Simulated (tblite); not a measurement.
# C3H5P (SMILES CCC#P): GFN1-xTB

What is the electronic atomisation energy of C3H5P at GFN1-xTB? 

Program for the calculation: tblite 0.8.0.

17 further runs of the same task are left out: 17 set aside as unsound or not needed.

## (1) The system as given

The species is C3H5P (9 atoms), meant as a singlet with charge 0. SMILES: `CCC#P`. The coordinates come from a GFN2-xTB relaxation.

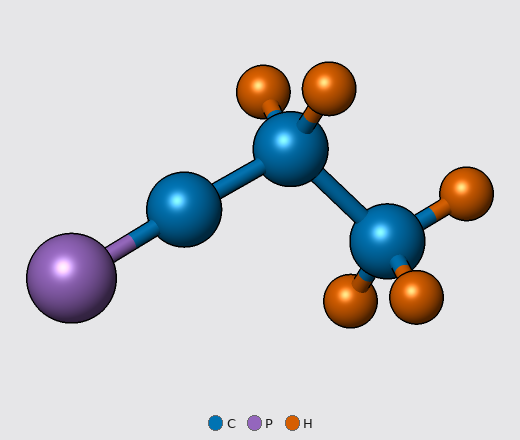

The structure, seen from a chosen angle (carbon blue, phosphorus purple, hydrogen orange).

## (2) Energy and forces at GFN1-xTB

The input, run.py:

```python
import json
import numpy as np
from tblite.interface import Calculator
from tblite.interface import symbols_to_numbers

geometry = """
C     -0.162060     0.966080    -0.350740
C     -0.186950    -0.263930     0.560950
C      0.500720    -1.380330    -0.042630
P      1.250360    -2.554880    -0.725690
H     -0.641250     0.742530    -1.301710
H      0.863630     1.270800    -0.546350
H     -0.688720     1.792730     0.120470
H     -1.224950    -0.549430     0.767200
H      0.289220    -0.023580     1.518500
"""
lines = [l.split() for l in geometry.strip().splitlines()]
symbols = [l[0] for l in lines]
numbers = np.array(symbols_to_numbers(symbols))
positions = np.array([l[1:4] for l in lines], float) / 0.5291772

tb = Calculator("GFN1-xTB", numbers, positions, charge=0, uhf=0)
tb.set("accuracy", 0.1)
tb.add("spin-polarization", 1.0)
wfn = tb.singlepoint()

print(f"Energy: {wfn.get('energy') * 627.5095:.8f} kcal/mol")
eps = np.atleast_2d(wfn.get("orbital-energies")) * 27.211386
occ = np.atleast_2d(wfn.get("orbital-occupations"))
filled = occ.sum(axis=0) if eps.shape[0] == 1 else occ[0]
homo = np.nonzero(filled > 0.5)[0].max()
print("  MO   occupation   energy/eV")
for i in range(max(0, homo - 4), min(eps.shape[1], homo + 5)):
    print(f"{i + 1:4d} {filled[i]:10.4f} {eps[0, i]:12.4f}")
mu = wfn.get("dipole") * 2.541746
print(f"Dipole moment: {np.linalg.norm(mu):.4f} D, components " + " ".join(f"{c:.4f}" for c in mu))
q = wfn.get("charges")
g = wfn.get("gradient")
print("atom     charge      dE/dx        dE/dy        dE/dz   (Eh/bohr)")
for i, s in enumerate(symbols):
    print(f"{s:<2}{i + 1:<3} {q[i]:9.4f} {g[i, 0]:12.7f} {g[i, 1]:12.7f} {g[i, 2]:12.7f}")
print(f"gradient norm {np.linalg.norm(g):.6f} Eh/bohr")
out = {k: np.asarray(wfn.get(k)).tolist() for k in ("energy", "gradient", "charges", "dipole", "orbital-energies", "orbital-occupations")}
out.update(symbols=symbols, positions=(positions * 0.529177210903).tolist())
json.dump(out, open("results.json", "w"))
```

Command:

```
$ python run.py
```

What it wrote:

```text
------------------------------------------------------------
  cycle        total energy    energy error   density error
------------------------------------------------------------
      1     -11.58432980860  -1.1763078E+01   3.9780428E-01
      2     -11.57226473383   1.2065075E-02   2.2889501E-01
      3     -11.28843219120   2.8383254E-01   2.6260042E-01
      4     -11.58928826621  -3.0085608E-01   3.7944266E-03
      5     -11.58934418467  -5.5918463E-05   8.3833647E-04
      6     -11.58933640671   7.7779646E-06   1.7281102E-03
      7     -11.58934627882  -9.8721058E-06   2.8536737E-04
      8     -11.58934638873  -1.0991309E-07   1.6086863E-04
      9     -11.58934647875  -9.0019615E-08   1.0147324E-05
     10     -11.58934647913  -3.7745806E-10   7.0652159E-07
------------------------------------------------------------

 total:                                   0.006 sec
Energy: -7272.42501444 kcal/mol
  MO   occupation   energy/eV
   7     1.0000     -13.6869
   8     1.0000     -13.4165
   9     1.0000     -12.5564
  10     1.0000     -11.2752
  11     1.0000     -11.2302
  12     0.0000      -7.1720
  13     0.0000      -7.1159
  14     0.0000      -3.5446
  15     0.0000      -3.1367
Dipole moment: 0.0541 D, components 0.0216 0.0136 -0.0476
atom     charge      dE/dx        dE/dy        dE/dz   (Eh/bohr)
C 1     -0.0806    0.0005139   -0.0011030   -0.0000095
C 2     -0.0160    0.0063397   -0.0087688   -0.0064214
C 3     -0.0852   -0.0087556    0.0136222    0.0079646
P 4      0.0201   -0.0002195    0.0004997    0.0001635
H 5      0.0312    0.0008118    0.0005652    0.0010968
H 6      0.0312   -0.0016673   -0.0003302    0.0000606
H 7      0.0289    0.0008944   -0.0013279   -0.0008651
H 8      0.0351    0.0012606   -0.0014710   -0.0008730
H 9      0.0352    0.0008220   -0.0016861   -0.0011165
gradient norm 0.022438 Eh/bohr
```

It took 0.16 s on 1 thread of Intel Xeon at 2.70GHz, shared host.

## (3) The C atom: a single-point energy at GFN1-xTB

The input, job.py:

```python
import json
import numpy as np
from ase import Atom, Atoms
from tblite.ase import TBLite
from ase.units import kJ, mol as mol_
from ase.units import Debye

molecule = Atoms([
    Atom("C", (0.000000, 0.000000, 0.000000)),
])
start = molecule.get_positions()

molecule.calc = TBLite(
    method="GFN1-xTB",
    multiplicity=3,
    accuracy=0.1,
    spin_polarization=1.0,
    verbosity=0,
)
print(f"Potential energy: {molecule.get_potential_energy() / (kJ / mol_):.6f} kJ/mol")
print(f"Dipole: {np.linalg.norm(molecule.get_dipole_moment()) / Debye:.4f} D")
for a, q in zip(molecule, molecule.get_charges()):
    print(f"{a.symbol}{a.index + 1} {q:+.4f}")
json.dump(dict(energy=molecule.get_potential_energy(), forces=molecule.get_forces().tolist(), dipole=molecule.get_dipole_moment().tolist(), charges=molecule.get_charges().tolist(),
               symbols=molecule.get_chemical_symbols(), start=start.tolist(), final=molecule.positions.tolist()), open("results.json", "w"))
```

Run the same way, it converges to -1.78467 Eh (log not shown).

## (4) The H atom: a single-point energy at GFN1-xTB

The input, start.xyz:

```xyz
1

H      0.000000     0.000000     0.000000
```

The input, job.py:

```python
import json
import numpy as np
from tblite.interface import Calculator
from tblite.interface import symbols_to_numbers

symbols = list(map(str, np.loadtxt("start.xyz", skiprows=2, usecols=0, dtype=str, ndmin=1)))
numbers = np.array(symbols_to_numbers(symbols))
positions = np.loadtxt("start.xyz", skiprows=2, usecols=(1, 2, 3), ndmin=2) / 0.529177210903

xtb = Calculator("GFN1-xTB", numbers, positions, charge=0, uhf=1)
xtb.set("verbosity", 0)
xtb.set("accuracy", 0.1)
xtb.add("spin-polarization", 1.0)
result = xtb.singlepoint()

print(f"total energy: {result.get('energy') * 27.211386:.8f} eV")
eps = np.atleast_2d(result.get("orbital-energies")) * 27.211386
occ = np.atleast_2d(result.get("orbital-occupations"))
filled = occ.sum(axis=0) if eps.shape[0] == 1 else occ[0]
homo = np.nonzero(filled > 0.5)[0].max()
print("  MO   occupation   energy/eV")
for i in range(max(0, homo - 4), min(eps.shape[1], homo + 5)):
    print(f"{i + 1:4d} {filled[i]:10.4f} {eps[0, i]:12.4f}")
mu = result.get("dipole") * 2.541746
print(f"dipole: {np.linalg.norm(mu):.4f} D, components " + " ".join(f"{c:.4f}" for c in mu))
q = result.get("charges")
print("Charges:", " ".join(f"{s}{i + 1}={c:+.4f}" for i, (s, c) in enumerate(zip(symbols, q))))
out = {k: np.asarray(result.get(k)).tolist() for k in ("energy", "gradient", "charges", "dipole", "orbital-energies", "orbital-occupations")}
out.update(symbols=symbols, positions=(positions * 0.529177210903).tolist())
json.dump(out, open("results.json", "w"))
```

Command:

```
$ python job.py
```

What it wrote:

```text
total energy: -11.89796014 eV
  MO   occupation   energy/eV
   1     1.0000     -12.8725
   2     0.0000      -4.1209
dipole: 0.0000 D, components 0.0000 0.0000 0.0000
Charges: H1=+0.0000
```

Run time: 0.33 s. Hardware: 1 thread of Intel Xeon at 2.70GHz, shared host.

## (5) The P atom: the energy at GFN1-xTB

The input, job.py:

```python
"""GFN1-xTB single point"""
import json
import numpy as np
from tblite.interface import Calculator

symbols = ["P"]
numbers = np.array([15])
positions = np.array([  # bohr
    [0.000000, 0.000000, 0.000000],
])

tb = Calculator("GFN1-xTB", numbers, positions, charge=0, uhf=3)
tb.set("accuracy", 0.1)
tb.add("spin-polarization", 1.0)
sp = tb.singlepoint()

print(f"E(total): {sp.get('energy') * 2625.4996:.8f} kJ/mol")
eps = np.atleast_2d(sp.get("orbital-energies")) * 27.211386
occ = np.atleast_2d(sp.get("orbital-occupations"))
filled = occ.sum(axis=0) if eps.shape[0] == 1 else occ[0]
homo = np.nonzero(filled > 0.5)[0].max()
print(f"HOMO {eps[0, homo]:.4f} eV")
if homo + 1 < eps.shape[1]:
    print(f"LUMO {eps[0, homo + 1]:.4f} eV, gap {eps[0, homo + 1] - eps[0, homo]:.4f} eV")
mu = sp.get("dipole") * 2.541746
print(f"Dipole moment: {np.linalg.norm(mu):.4f} D, components " + " ".join(f"{c:.4f}" for c in mu))
q = sp.get("charges")
print("Charges:", " ".join(f"{s}{i + 1}={c:+.4f}" for i, (s, c) in enumerate(zip(symbols, q))))
out = {k: np.asarray(sp.get(k)).tolist() for k in ("energy", "gradient", "charges", "dipole", "orbital-energies", "orbital-occupations")}
out.update(symbols=symbols, positions=(positions * 0.529177210903).tolist())
json.dump(out, open("results.json", "w"))
```

Run the same way, it converges to -2.48848 Eh (log not shown).

## (6) What came out

Level: GFN1-xTB.

| quantity | value |
| --- | --- |
| molecule: total energy | -11.58935 Eh |
| molecule: dipole moment | 0.05 D |
| molecule: HOMO energy | -11.23 eV |
| molecule: LUMO energy | -7.17 eV |
| molecule: HOMO–LUMO gap | 4.06 eV |
| molecule: largest force on an atom | 0.928 eV/Å |
| C atom: total energy | -1.78467 Eh |
| C atom: dipole moment | 0.00 D |
| C atom: largest force on an atom | 0.000 eV/Å |
| H atom: total energy | -0.43724 Eh |
| H atom: dipole moment | 0.00 D |
| H atom: HOMO energy (as the program lists it) | -12.87 eV |
| H atom: largest force on an atom | 0.000 eV/Å |
| P atom: total energy | -2.48848 Eh |
| P atom: dipole moment | 0.00 D |
| P atom: HOMO energy (as the program lists it) | -10.60 eV |
| P atom: LUMO energy (as the program lists it) | -1.65 eV |
| P atom: largest force on an atom | 0.000 eV/Å |
| electronic atomisation energy | 42.467 eV |

Taking the molecule apart into free atoms costs 42.47 eV (979 kcal/mol), before zero-point energy and without spin-orbit coupling. The largest force (molecule) is 0.93 eV/Å: the shape isn't a stationary point for this species at this level. Tight-binding and semi-empirical models aren't fitted to free atoms, so this value can be far from the true one. Mulliken charges (molecule) run from -0.09 on C3 to +0.04 on H9.
